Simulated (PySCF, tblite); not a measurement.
# C3H4F3NO: Lewis adducts, NMR shifts

Wanted: Lewis adducts, NMR shifts for C3H4F3NO (`CNC(=O)C(F)(F)F`).

Programs: tblite 0.8.0 and PySCF 2.14.0, with routines of our own; each step states its level. All values are computed. Atoms count from 0.

## 1. The system as given

12 atoms, charge 0, multiplicity 1; geometry from: start built from the parent or by distance geometry.

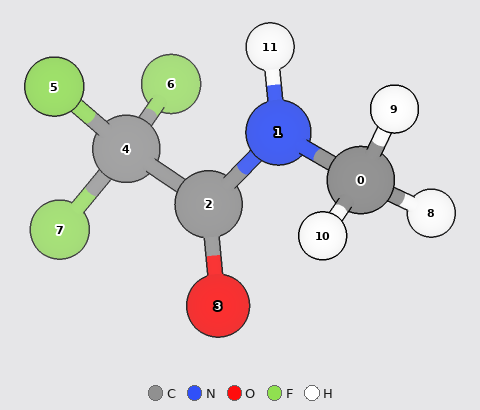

The starting geometry (carbon grey, nitrogen blue, oxygen red, fluorine green, hydrogen white).

## 2. Relaxing the molecule with GFN2-xTB

What the job is given:

```
{"job": {"kind": "relax", "xc": "GFN2-xTB", "basis": "xTB"}, "charge": 0, "multiplicity": 1}
C     -1.918200    -0.066800    -0.139500
N     -0.588000     0.427100     0.027800
C      0.540400    -0.518700     0.072200
O      0.340700    -1.731000    -0.093200
C      1.891100     0.066300     0.277000
F      2.169400     0.966200    -0.773100
F      2.043500     0.688400     1.464700
F      2.824300    -0.950300     0.114500
H     -2.314400    -0.577900     0.740800
H     -2.574200     0.859300    -0.283400
H     -2.000900    -0.614500    -1.087800
H     -0.411400     1.450600     0.172100
```

Command:

```sh
$ OMP_NUM_THREADS=1 python redox_run.py task.json out
```

This one command runs all jobs of the session in turn.

The log of the run:

```text
step      E/eV     max force
  0    -806.12581    4.963
  1    -806.68199    2.856
  2    -806.73571    2.791
  3    -806.82247    0.566
  4    -806.84997    0.567
  5    -806.86263    0.428
  6    -806.87279    0.244
  7    -806.88016    0.251
  8    -806.88404    0.199
  9    -806.88663    0.166
 10    -806.88988    0.166
 11    -806.89347    0.165
 12    -806.89620    0.136
 13    -806.89796    0.115
 14    -806.89959    0.138
 15    -806.90144    0.166
 16    -806.90278    0.110
 17    -806.90337    0.051
 18    -806.90370    0.049
 19    -806.90414    0.062
 20    -806.90473    0.075
 21    -806.90537    0.065
 22    -806.90593    0.064
 23    -806.90641    0.058
 24    -806.90686    0.061
 25    -806.90727    0.062
 26    -806.90760    0.052
 27    -806.90789    0.043
 28    -806.90818    0.048
 29    -806.90841    0.038
 30    -806.90855    0.027
 31    -806.90863    0.022
 32    -806.90870    0.027
 33    -806.90878    0.026
 34    -806.90886    0.026
 35    -806.90894    0.037
 36    -806.90908    0.058
 37    -806.90934    0.085
 38    -806.90983    0.114
 39    -806.91067    0.134
 40    -806.91196    0.140
 41    -806.91396    0.156
 42    -806.91652    0.151
 43    -806.91884    0.237
 44    -806.92121    0.304
 45    -806.92397    0.248
 46    -806.92740    0.156
 47    -806.93004    0.153
 48    -806.93292    0.131
 49    -806.93459    0.111
 50    -806.93635    0.142
 51    -806.93756    0.079
 52    -806.93822    0.061
 53    -806.93876    0.068
 54    -806.93900    0.068
 55    -806.93964    0.078
 56    -806.94047    0.081
 57    -806.94128    0.064
 58    -806.94177    0.067
 59    -806.94209    0.073
 60    -806.94235    0.075
 61    -806.94269    0.053
 62    -806.94305    0.056
 63    -806.94340    0.051
 64    -806.94378    0.044
 65    -806.94418    0.043
 66    -806.94442    0.045
 67    -806.94457    0.049
 68    -806.94476    0.053
 69    -806.94506    0.049
 70    -806.94542    0.045
 71    -806.94571    0.045
 72    -806.94589    0.038
 73    -806.94601    0.032
 74    -806.94610    0.023
 75    -806.94616    0.020
 76    -806.94619    0.013
 77    -806.94621    0.011
 78    -806.94623    0.010
```

The steps of the relaxation: (not every step is listed)

```csv
step,energy from step 0 (eV),largest force (eV/Å)
0,0.0000,4.9632
1,-0.5562,2.8560
2,-0.6099,2.7913
3,-0.6967,0.5662
4,-0.7242,0.5674
5,-0.7368,0.4282
6,-0.7470,0.2437
7,-0.7544,0.2510
8,-0.7582,0.1987
14,-0.7738,0.1382
20,-0.7789,0.0752
26,-0.7818,0.0517
32,-0.7829,0.0267
38,-0.7840,0.1145
44,-0.7954,0.3037
50,-0.8105,0.1419
56,-0.8147,0.0807
62,-0.8172,0.0564
68,-0.8189,0.0533
73,-0.8202,0.0324
74,-0.8203,0.0233
75,-0.8203,0.0199
76,-0.8204,0.0127
77,-0.8204,0.0112
78,-0.8204,0.0101
```

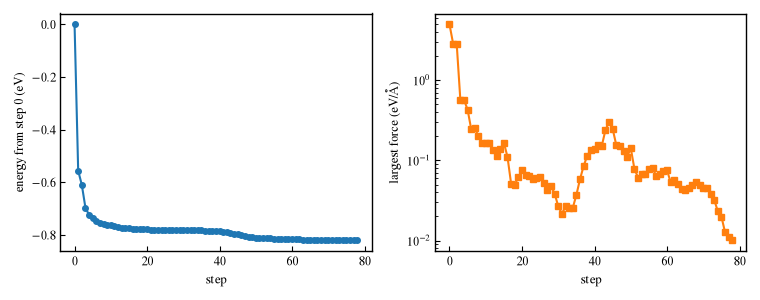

Energy and largest force along the relaxation.

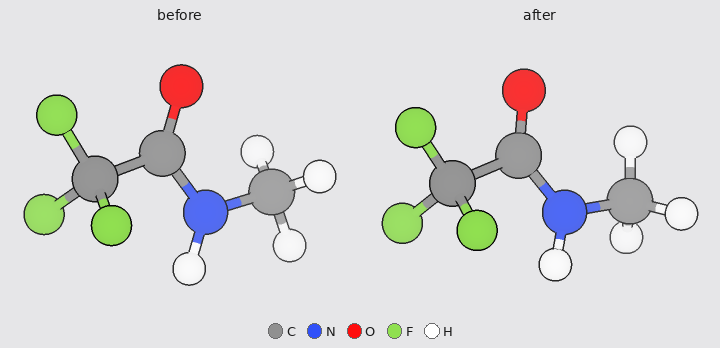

The geometry before (left) and after (right).

Close pairs (by a distance rule), those that changed most:

```csv
bond,before (Å),after (Å),change (Å)
N1–C2,1.473,1.338,-0.135
C2–C4,1.486,1.558,+0.072
C4–F5,1.411,1.345,-0.066
C4–F7,1.390,1.325,-0.065
C0–H9,1.144,1.090,-0.054
N1–H11,1.049,1.009,-0.039
C2–O3,1.240,1.203,-0.036
C0–N1,1.429,1.445,+0.016
```

The next job starts from the end point, and lists it.

## 3. Vibrational analysis with GFN2-xTB

What the job is given:

```
{"job": {"kind": "ir", "xc": "GFN2-xTB", "basis": "xTB"}, "charge": 0, "multiplicity": 1}
C     -1.913562    -0.003340    -0.091970
N     -0.524972     0.317818     0.144508
C      0.462250    -0.539349    -0.142074
O      0.351872    -1.637941    -0.620543
C      1.856451     0.068666     0.194305
F      2.189227     1.019286    -0.697149
F      1.851882     0.674736     1.399122
F      2.825051    -0.835073     0.204812
H     -2.462685    -0.032401     0.849665
H     -2.364429     0.738509    -0.751160
H     -1.952334    -0.982690    -0.564386
H     -0.316354     1.210407     0.566946
```

The log of the run:

```text
mode    cm-1     km/mol
  1      20.4      7.31
  2     118.3      0.10
  3     129.5      1.04
  4     158.1      3.12
  5     254.0     11.75
  6     278.0      7.73
  7     349.9     18.27
  8     394.2      9.22
  9     451.0     44.22
 10     516.0     78.99
 11     527.9      2.38
 12     651.0     33.15
 13     688.2      8.75
 14     796.4     25.19
 15    1028.7     97.06
 16    1043.1    289.20
 17    1096.4    151.43
 18    1104.9     26.10
 19    1125.9     52.27
 20    1174.1    155.12
 21    1220.5      1.11
 22    1393.4     11.97
 23    1423.0     76.18
 24    1453.5     17.56
 25    1471.4     27.59
 26    1808.3    554.77
 27    2996.2     14.88
 28    3007.9     18.83
 29    3047.6      1.25
 30    3439.1     25.19
ZPE 198.382  H(298)-E 223.320  G(298)-E 110.604 kJ/mol  S 378.05 J/(mol K)
```

Which atoms move in the most intense modes:

```csv
cm⁻¹,km/mol,atoms
516,79.0,H11 81 %
1029,97.1,"C0 28 %, C2 21 %, N1 11 %"
1043,289.2,"C4 71 %, F6 13 %, F5 11 %"
1096,151.4,C4 58 %
1126,52.3,"H10 26 %, N1 24 %, C0 13 %, H11 10 %"
1174,155.1,"C4 62 %, F7 17 %"
1423,76.2,"N1 33 %, H11 23 %, C2 14 %"
1808,554.8,"C2 64 %, O3 31 %"
```

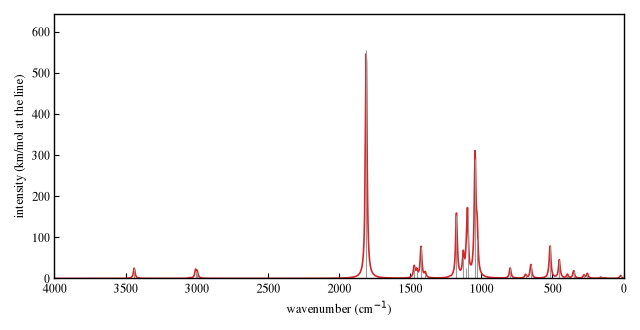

The infrared spectrum from these modes, unscaled. Lines are broadened to a width of 14 cm⁻¹ (Lorentzian).

## 4. Relaxing the molecule at PBE0-D3(BJ)/ma-def2-SVP

Settings changed since step 3:

```diff
@@ -1,2 +1,2 @@
-{"job": {"kind": "ir", "xc": "GFN2-xTB", "basis": "xTB"}, "charge": 0, "multiplicity": 1}
+{"job": {"xc": "PBE0", "basis": "ma-def2-SVP", "d3": "d3bj", "grid": 1, "kind": "geom"}, "charge": 0, "multiplicity": 1}
 C     -1.913562    -0.003340    -0.091970
```

The log of the run:

```text
step   0  E = -545.31358164  max force = 0.013700
step   1  E = -545.31445329  max force = 0.005183
step   2  E = -545.31486760  max force = 0.002916
step   3  E = -545.31488529  max force = 0.003247
step   4  E = -545.31500068  max force = 0.000725
step   5  E = -545.31505126  max force = 0.000702
step   6  E = -545.31516476  max force = 0.001492
step   7  E = -545.31535059  max force = 0.001661
step   8  E = -545.31558029  max force = 0.001556
step   9  E = -545.31573307  max force = 0.001413
step  10  E = -545.31579879  max force = 0.000827
step  11  E = -545.31582879  max force = 0.000445
step  12  E = -545.31583625  max force = 0.000467
step  13  E = -545.31583455  max force = 0.000685
step  14  E = -545.31582854  max force = 0.000985
step  15  E = -545.31583218  max force = 0.000693
step  16  E = -545.31583480  max force = 0.000488
step  17  E = -545.31583648  max force = 0.000591
step  18  E = -545.31583702  max force = 0.000504
step  19  E = -545.31583778  max force = 0.000417
optimisation converged
```

It took 4.8 min on 1 thread of Arm Neoverse N1, shared host; peak memory 0.69 GiB.

Step by step:

```csv
step,energy from step 0 (eV),largest force component (eV/Å)
0,0.0000,0.7045
1,-0.0237,0.2665
2,-0.0350,0.1499
3,-0.0355,0.1670
4,-0.0386,0.0373
5,-0.0400,0.0361
6,-0.0431,0.0767
7,-0.0481,0.0854
8,-0.0544,0.0800
9,-0.0585,0.0727
10,-0.0603,0.0425
11,-0.0611,0.0229
12,-0.0614,0.0240
13,-0.0613,0.0352
14,-0.0611,0.0507
15,-0.0612,0.0356
16,-0.0613,0.0251
17,-0.0614,0.0304
18,-0.0614,0.0259
19,-0.0614,0.0214
```

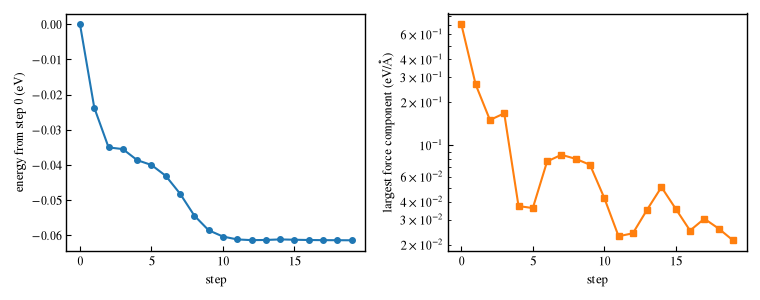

Energy and force, step by step.

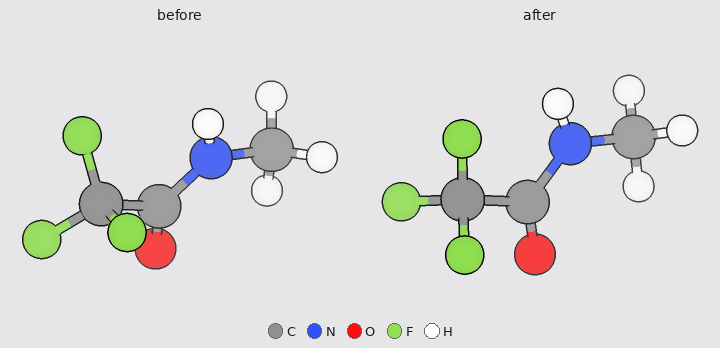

Before and after, at one scale.

Close pairs (by a distance rule), those that changed most:

```csv
bond,before (Å),after (Å),change (Å)
C4–F5,1.345,1.327,-0.018
C0–H9,1.090,1.100,+0.010
C0–H8,1.090,1.101,+0.010
C2–C4,1.558,1.548,-0.009
C0–H10,1.088,1.097,+0.009
N1–C2,1.338,1.346,+0.008
C2–O3,1.203,1.209,+0.006
N1–H11,1.009,1.012,+0.003
```

The next job starts from the end point, and lists it.

```csv
at the end point,value
"rotational constants (GHz, main isotopes)","3.556, 1.473, 1.284"
dipole moment (D),4.41
```

## 5. Harmonic vibrations (C₃H₄F₃NO): PBE0-D3(BJ)/ma-def2-SVP

What the job is given:

```
{"job": {"xc": "PBE0", "basis": "ma-def2-SVP", "d3": "d3bj", "grid": 2, "kind": "hessian"}, "charge": 0, "multiplicity": 1}
C     -1.927085     0.039896    -0.019931
N     -0.539264     0.298658     0.272224
C      0.457167    -0.416994    -0.282661
O      0.339373    -1.339318    -1.056127
C      1.879314     0.018770     0.147689
F      2.595936     0.361417    -0.915145
F      1.860048     1.072681     0.985437
F      2.494528    -0.978704     0.770353
H     -2.474390    -0.256296     0.887979
H     -2.409958     0.928058    -0.454481
H     -1.974879    -0.781794    -0.745414
H     -0.293356     1.054579     0.899270
```

The log of the run:

```text
coarse grid: 11144 points
cycle   1  E = -544.9994921545  dE =  1.419e+00  |g| = 1.119e+00  |ddm| = 4.156e+00
cycle   2  E = -544.1638569466  dE =  8.356e-01  |g| = 2.363e+00  |ddm| = 5.120e+00
cycle   3  E = -545.2195618244  dE = -1.056e+00  |g| = 3.267e-01  |ddm| = 4.162e+00
cycle   4  E = -545.2371820534  dE = -1.762e-02  |g| = 1.320e-01  |ddm| = 5.057e-01
cycle   5  E = -545.2403533109  dE = -3.171e-03  |g| = 2.432e-02  |ddm| = 1.634e-01
cycle   6  E = -545.2404671205  dE = -1.138e-04  |g| = 8.407e-03  |ddm| = 3.132e-02
cycle   7  E = -545.2404813039  dE = -1.418e-05  |g| = 1.801e-03  |ddm| = 8.944e-03
cycle   8  E = -545.2404819076  dE = -6.037e-07  |g| = 5.969e-04  |ddm| = 2.966e-03
final grid: 112128 points
cycle   9  E = -545.3158444827  dE = -2.116e-05  |g| = 1.119e-02  |ddm| = 5.992e-02
cycle  10  E = -545.3157732607  dE =  7.122e-05  |g| = 2.205e-02  |ddm| = 3.855e-02
cycle  11  E = -545.3158684720  dE = -9.521e-05  |g| = 2.256e-03  |ddm| = 2.884e-02
cycle  12  E = -545.3158694919  dE = -1.020e-06  |g| = 2.332e-04  |ddm| = 2.546e-03
cycle  13  E = -545.3158694987  dE = -6.860e-09  |g| = 1.103e-04  |ddm| = 3.076e-04
cycle  14  E = -545.3158695010  dE = -2.235e-09  |g| = 2.073e-05  |ddm| = 1.201e-04
cycle  15  E = -545.3158695011  dE = -8.902e-11  |g| = 7.833e-06  |ddm| = 4.281e-05
converged SCF energy = -545.3158695011

mode    cm-1
  1      29.1
  2      53.5
  3     152.2
  4     208.1
  5     294.8
  6     317.4
  7     376.3
  8     431.4
  9     526.4
 10     582.4
 11     590.8
 12     742.8
 13     791.8
 14     860.0
 15    1068.7
 16    1138.8
 17    1165.4
 18    1196.1
 19    1237.3
 20    1254.3
 21    1354.2
 22    1429.1
 23    1471.9
 24    1474.6
 25    1606.7
 26    1863.2
 27    3063.2
 28    3150.8
 29    3196.3
 30    3671.1
ZPE 211.133  H(298)-E 234.855  G(298)-E 124.727 kJ/mol  S 369.37 J/(mol K)
```

Run time: 13 min. Hardware: 1 thread of Arm Neoverse N1, shared host; peak memory 2.3 GiB.

Zero-point energy 211.13 kJ/mol (xTB gave 198.38).

## 6. Single point (C3H4F3NO): wB97X-D3(BJ)/ma-def2-SVP

Geometry: PBE0-D3(BJ)/ma-def2-SVP.

Settings changed since step 5:

```diff
@@ -1,2 +1,2 @@
-{"job": {"xc": "PBE0", "basis": "ma-def2-SVP", "d3": "d3bj", "grid": 2, "kind": "hessian"}, "charge": 0, "multiplicity": 1}
+{"job": {"kind": "sp", "xc": "wB97X", "basis": "ma-def2-SVP", "d3": "d3bj", "grid": 2}, "charge": 0, "multiplicity": 1}
 C     -1.927085     0.039896    -0.019931
```

The log of the run:

```text
coarse grid: 11144 points
cycle   1  E = -545.5783076397  dE =  1.639e+00  |g| = 1.229e+00  |ddm| = 4.004e+00
cycle   2  E = -545.3715252542  dE =  2.068e-01  |g| = 1.708e+00  |ddm| = 3.623e+00
cycle   3  E = -545.8767221342  dE = -5.052e-01  |g| = 1.661e-01  |ddm| = 2.303e+00
cycle   4  E = -545.8810330710  dE = -4.311e-03  |g| = 7.780e-02  |ddm| = 2.425e-01
cycle   5  E = -545.8821462814  dE = -1.113e-03  |g| = 1.183e-02  |ddm| = 1.096e-01
cycle   6  E = -545.8821873729  dE = -4.109e-05  |g| = 4.078e-03  |ddm| = 2.485e-02
cycle   7  E = -545.8821945226  dE = -7.150e-06  |g| = 1.285e-03  |ddm| = 1.519e-02
final grid: 112128 points
cycle   8  E = -545.9650024443  dE = -2.986e-05  |g| = 7.050e-03  |ddm| = 3.813e-02
cycle   9  E = -545.9649988266  dE =  3.618e-06  |g| = 8.589e-03  |ddm| = 1.412e-02
cycle  10  E = -545.9650113077  dE = -1.248e-05  |g| = 7.601e-04  |ddm| = 9.594e-03
cycle  11  E = -545.9650114167  dE = -1.091e-07  |g| = 3.510e-04  |ddm| = 8.791e-04
cycle  12  E = -545.9650114465  dE = -2.974e-08  |g| = 6.996e-05  |ddm| = 8.055e-04
cycle  13  E = -545.9650114486  dE = -2.141e-09  |g| = 2.739e-05  |ddm| = 2.093e-04
converged SCF energy = -545.9650114486
```

It took 13 s on 1 thread of Arm Neoverse N1, shared host; peak memory 0.84 GiB.

(Part 1 of 3 ends here.)
